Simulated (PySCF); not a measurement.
C6H12B2OSi

The calculation's input:

```
{"job": {"kind": "nmr", "xc": "PBE0", "basis": "pcSseg-1"}, "charge": 0, "multiplicity": 1}
B      0.346092     2.722450     0.145167
C      0.692397     1.235313     0.060734
C      2.006696     0.697058     0.159837
C      1.906236    -0.667204     0.145121
Si     3.153137    -2.062531     0.210054
O      0.602941    -1.007887     0.039215
C     -0.147681     0.116612    -0.020182
B     -1.678517    -0.046243    -0.177536
C     -2.538372     0.995524    -0.985569
C     -2.341851    -1.334946     0.447031
H      1.186054     3.513921    -0.051356
H     -0.723445     3.079321     0.452461
H      2.915213     1.259260     0.248261
H      4.478906    -1.462521     0.354254
H      3.070316    -2.841626    -1.028053
H      2.845446    -2.923038     1.354652
H     -2.077235     1.974579    -1.070753
H     -2.662444     0.621632    -2.003088
H     -3.542878     1.115557    -0.585563
H     -3.325886    -1.562511     0.045250
H     -2.464763    -1.188327     1.521289
H     -1.710775    -2.215009     0.337138
```

Launched as:

```sh
OMP_NUM_THREADS=1 python probes_run.py task.json out
```

Geometry: GFN2-xTB.

Method: PySCF 2.14.0, PBE0/pcSseg-1, SCF density, gas phase, non-relativistic.

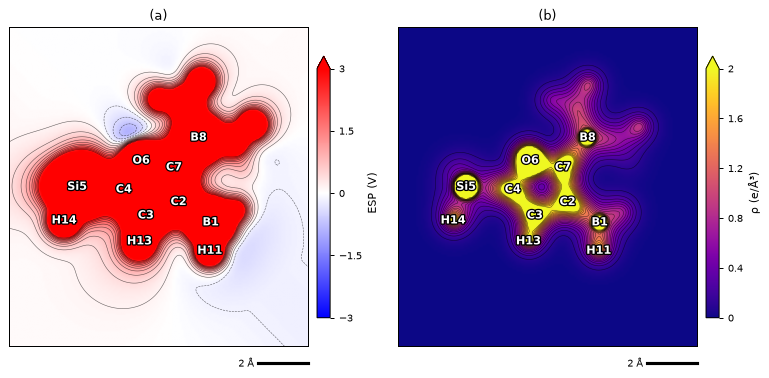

Figure 1. (a) molecular electrostatic potential; (b) total electron density on the plane of atoms C2, C3 and C4.

Describe what can be read from this map.

Atoms in the plane: B, C, Si, O and H. C–O (1.35 Å): the density is about 2.4 e/Å³ at the midpoint, with its minimum of 2 e/Å³ about 0.5 Å from C. C–C (1.37 Å): ρ at the midpoint is about 2.2 e/Å³. C–B (1.53 Å): ρ at the midpoint is about 1.5 e/Å³. C–Si (1.87 Å): ρ at the midpoint is about 0.95 e/Å³. C–H (1.07 Å): ρ is about 2.1 e/Å³ halfway. In this plane, outside the dense part of the molecule, the potential is most negative (−0.9 V) near O6.

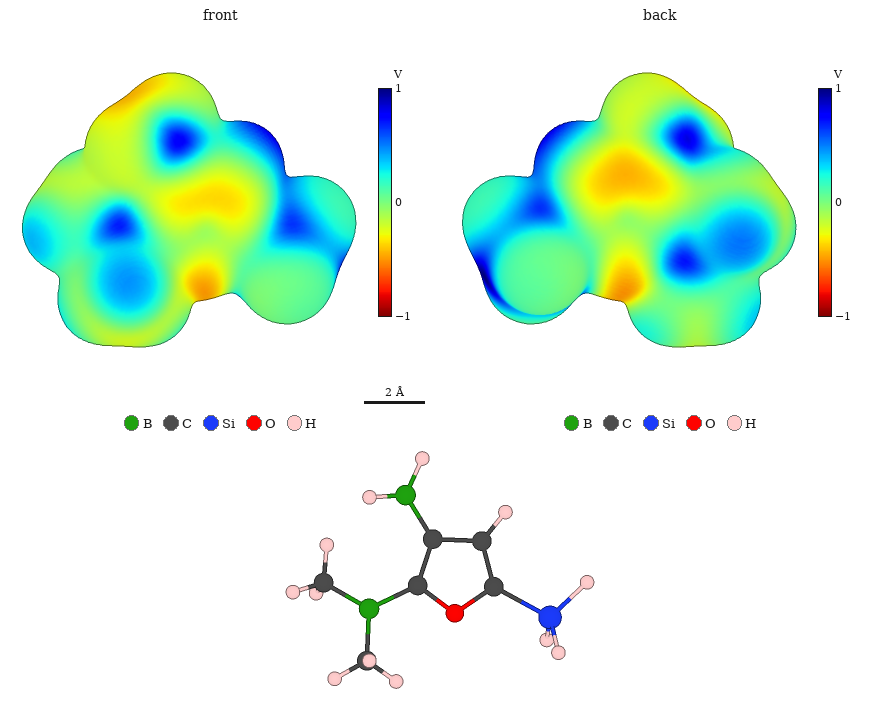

Figure 2. The electrostatic potential painted on the density surface at 0.001 e/bohr³, seen from the front and from behind; red is negative and blue positive. The bare structure is drawn below in the same view.

Describe the electrostatic potential map.

The most negative region (about −0.5 V, or −12 kcal/mol for a unit charge) lies over C2, C3 and O6, the most positive (about +0.8 V, or +18 kcal/mol for a unit charge) over B1 and Si5.

What dipole moment does the calculation give?

Its dipole moment is 0.79 D.

The PBE0/pcSseg-1 NMR shielding run behind this (22 atoms in its input) took 2.3 min of wall time on one thread of Arm Neoverse N1, with a peak memory of 1.1 GiB. The host was shared with other jobs, which can slow a run.
